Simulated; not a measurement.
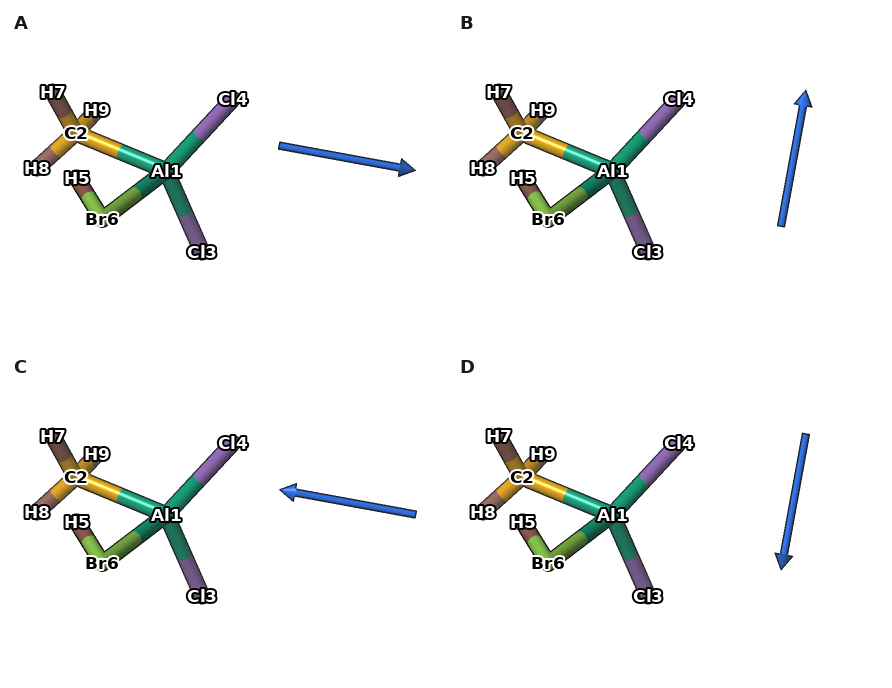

The same molecule four times, each with an arrow. Geometry: start. Properties computed with RKS PBE0-D4/def2-SVP.

Question: Which arrow points along the dipole moment, from the negative to the positive end?

Answer: C. The dipole moment is 2.85 D; it points from the side of Cl3, Cl4 to the side of H7, H8 (the outermost atoms at the two ends).

Run time: the PBE0-D4/def2-SVP run behind this (9 atoms in its input) needed 42 s on 8 threads of Arm Neoverse V1. The host was shared, and the program was a development build.
